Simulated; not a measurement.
# Emission and its phonon sideband, S = 28.1

A model of a colour centre with displaced harmonic modes; the modes are chosen for illustration and stand for no material. The left panel shows six vibrations and how strongly an electronic transition excites each, the right one the spectrum that follows at 600 K. The transition without any vibration lies at 4.633 eV (dashed).

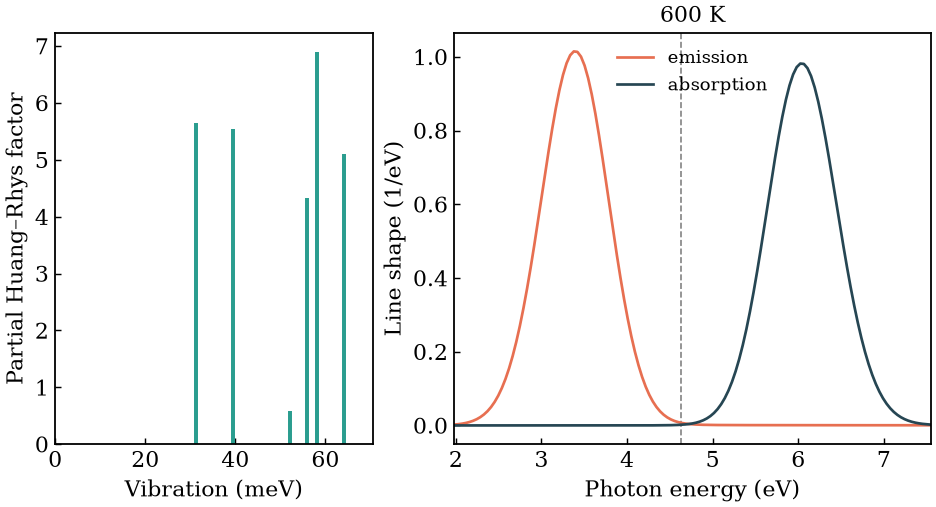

The Huang–Rhys factors add up to 28.10, the mean number of quanta that the transition leaves behind at low temperature. The mode at 58.1 meV carries the largest part of the relaxation energy, which is 1.39 eV in all. At absolute zero the zero-phonon line has a share exp(−28.10) = 6.3 × 10⁻¹³ of the line shape, before the factor of the photon energy that emission and absorption add, so the spectrum is all sideband. Emission peaks at 3.378 eV and absorption at 6.024 eV, on either side of the zero-phonon line.

Values given without a source come from calculations.

The run (sum-sidebands (post-processing)) took 0.23 s on 1 thread of Arm Neoverse N1, shared host.
